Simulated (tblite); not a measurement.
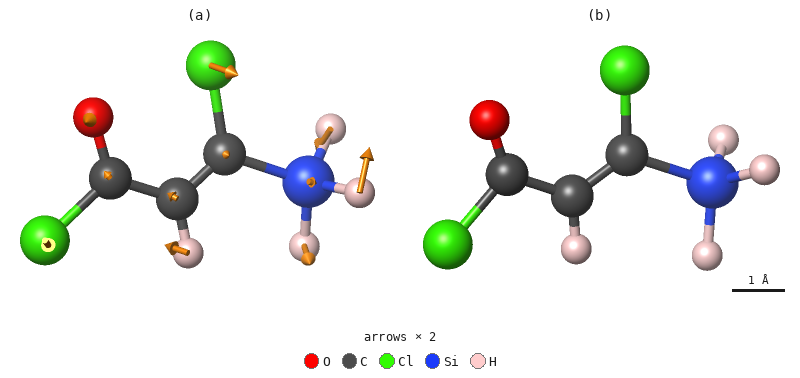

The structure of C3H4Cl2OSi before (left) and after (right) a relaxation, at one scale. The orange arrows give the displacements, 2 times their true length.

Style: ball-and-stick. Shown at a tilt.

Computed with GFN2-xTB geometry optimisation, gas phase (tblite 0.8.0). 

What changed between the two?

An H atom moves most after the best rigid fit: 0.47 Å. Largest moves by element: H 0.47 Å, Cl 0.38 Å, O 0.23 Å, C 0.12 Å, Si 0.11 Å. Near-neighbour distances that change, for instance: C–Si 1.828 → 1.906 Å, C–O 1.251 → 1.189 Å, C–Cl 1.767 → 1.706 Å, C–C 1.298 → 1.343 Å. Among the angles between lasting bonds that change: Cl–C–C 121.1° → 110.8°, C–Si–H 114.0° → 106.6°, H–Si–H 104.9° → 112.0°. Among other motions, groups turn about C–Si by about 25°. The energy falls by 0.524 eV in 100 geometry steps.

Timing: the GFN2-xTB geometry optimisation behind this (11 atoms in its input) took 1.1 s (wall time) on one thread of AMD EPYC 7R43, with a peak memory of 0.18 GiB. The host was shared, so the time is rough.
